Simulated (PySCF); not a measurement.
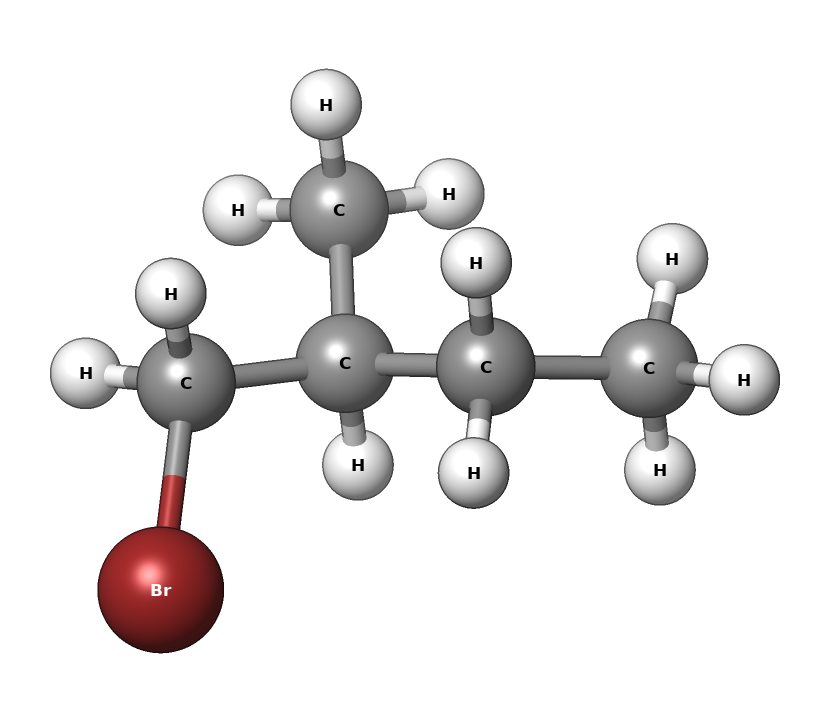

Ball-and-stick drawing of a structure.

The computed structure is the end point of a PBE0-D3(BJ)/def2-SVP optimisation. No frequency run is at hand to confirm it as a minimum.

Question: Count the atoms of each element.

Answer: C₅H₁₁Br, 17 atoms: 5 carbon, 11 hydrogen and 1 bromine.

Question: What is its SMILES?

Answer: CC[C@H](C)CBr

Question: Name functional groups in it.

Answer: Among them: C–Br bond.

Question: How many bonds of each kind are drawn?

Answer: 11 C–H, 4 C–C, 1 C–Br.

More results for the same structure follow; atom numbers are the same in all pictures, views and colours differ.

### Shape

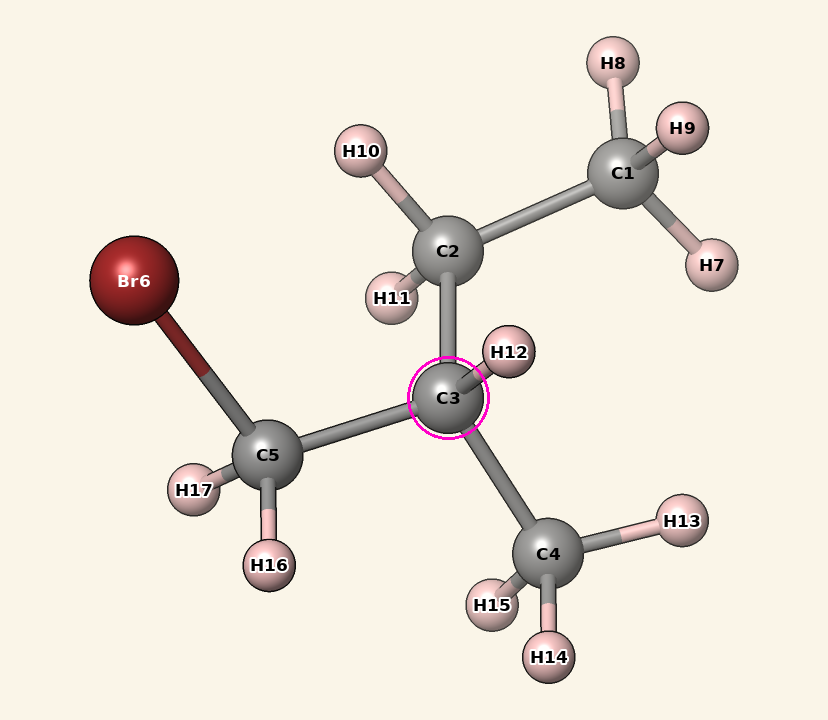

Depth is shown by fading: the farther an atom, the more it takes the colour of the background. Circles mark the stereogenic atoms. No frequency run is at hand to confirm it as a minimum.

Question: What are the Cahn–Ingold–Prelog descriptors?

Answer: C3: S (priorities C5 > C2 > C4 > H12).

### Charges

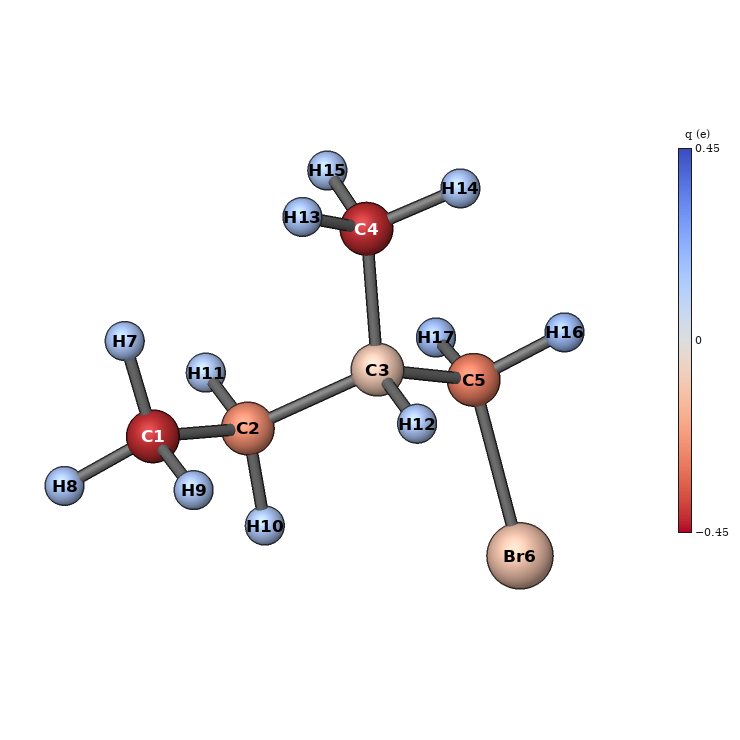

Atoms are coloured by their IAO charges. No frequency run is at hand to confirm it as a minimum. Level of theory: PBE0/pcSseg-1 in acetonitrile (IEF-PCM) (PySCF 2.14.0).

Question: Which atom carries the highest charge (most positive or least negative)?

Answer: H16, H17 (0.17 e).

Question: And the lowest?

Answer: C1, C4 (−0.41 e).

List the IAO charges.

```json
{"atom": "C1", "value (e)": "−0.41"}
{"atom": "C2", "value (e)": "−0.25"}
{"atom": "C3", "value (e)": "−0.09"}
{"atom": "C4", "value (e)": "−0.41"}
{"atom": "C5", "value (e)": "−0.28"}
{"atom": "Br6", "value (e)": "−0.11"}
{"atom": "H7", "value (e)": "0.13"}
{"atom": "H8", "value (e)": "0.14"}
{"atom": "H9", "value (e)": "0.13"}
{"atom": "H10", "value (e)": "0.13"}
{"atom": "H11", "value (e)": "0.13"}
{"atom": "H12", "value (e)": "0.13"}
{"atom": "H13", "value (e)": "0.15"}
{"atom": "H14", "value (e)": "0.14"}
{"atom": "H15", "value (e)": "0.14"}
{"atom": "H16", "value (e)": "0.17"}
{"atom": "H17", "value (e)": "0.17"}
```

### Levels of theory compared

No frequency run is at hand to confirm it as a minimum. Program: PySCF 2.14.0.

Tabulate HOMO energy (eV) at these levels: BHandHLYP/aug-pcX-1 (pcseg-1 on H) (def2-SVPD on Br); PBE0/pcSseg-1 in acetonitrile (IEF-PCM); PBE0/pcSseg-1 in methanol (IEF-PCM); ωB97X-D/def2-SVPD; ωB97X-D/def2-SVPD in acetonitrile (IEF-PCM); ωB97X-D/def2-SVPD in methanol (IEF-PCM).

```json
{"level": "BHandHLYP/aug-pcX-1 (pcseg-1 on H) (def2-SVPD on Br)", "HOMO energy (eV)": "−8.92"}
{"level": "PBE0/pcSseg-1 in acetonitrile (IEF-PCM)", "HOMO energy (eV)": "−7.88"}
{"level": "PBE0/pcSseg-1 in methanol (IEF-PCM)", "HOMO energy (eV)": "−7.88"}
{"level": "ωB97X-D/def2-SVPD", "HOMO energy (eV)": "−9.67"}
{"level": "ωB97X-D/def2-SVPD in acetonitrile (IEF-PCM)", "HOMO energy (eV)": "−9.80"}
{"level": "ωB97X-D/def2-SVPD in methanol (IEF-PCM)", "HOMO energy (eV)": "−9.80"}
```

### Quadrupole coupling

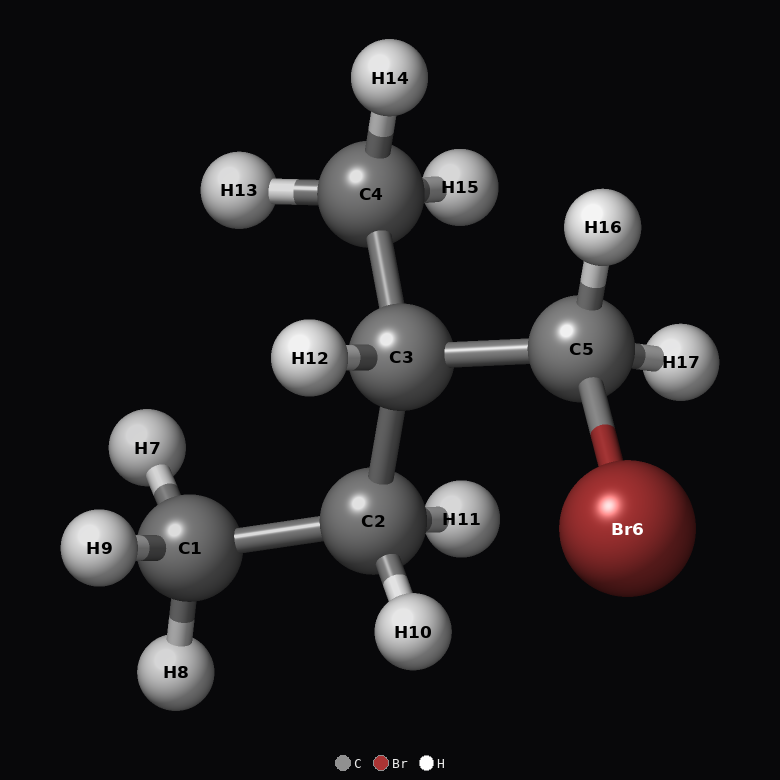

No frequency run is at hand to confirm it as a minimum. Electric field gradients from the ground-state density, PBE0/pcSseg-1 in acetonitrile (IEF-PCM) (PySCF 2.14.0), non-relativistic apart from any core potentials.

Give the largest field-gradient component, the quadrupole coupling constant and the asymmetry for 79Br at Br6 (Q = 313 mb).

```
atom  V_zz (a.u.)  e²qQ/h (MHz)     η
 Br6        7.129         524.3  0.03
```

### Dipole moment

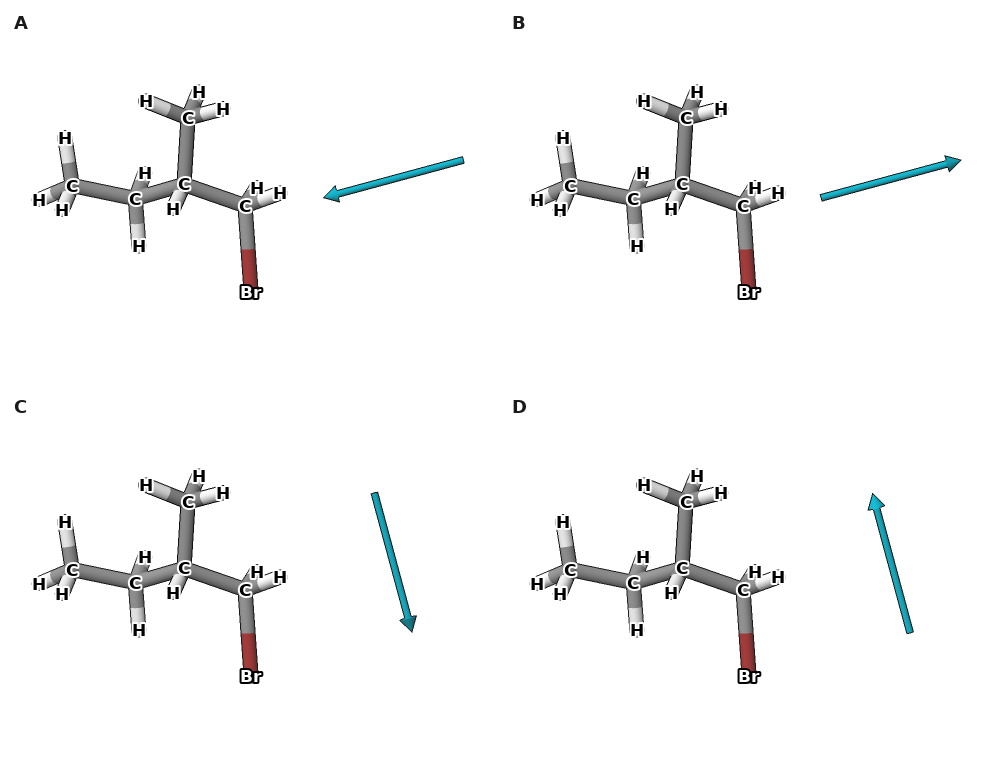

The same molecule four times, each with an arrow. No frequency run is at hand to confirm it as a minimum. Level of theory: ωB97X-D/def2-SVPD, gas phase (PySCF 2.14.0).

Question: Which arrow points along the dipole moment, from the negative to the positive end?

Answer: D. The dipole moment is 2.17 D.

Cost: 7 timed runs behind this (inputs of 17 atoms) needed 76 s to 2.4 min of wall time each (median 2 min), on one thread (processor not recorded). For example: PBE0/pcSseg-1 NMR shielding (2 runs), 76 to 86 s each; PBE0-D3(BJ)/def2-SVP geometry optimisation, 2.1 min; TDDFT wB97X-D/def2-SVPD (3 runs), 2 to 2.4 min each. Each time covers all that its run computed.
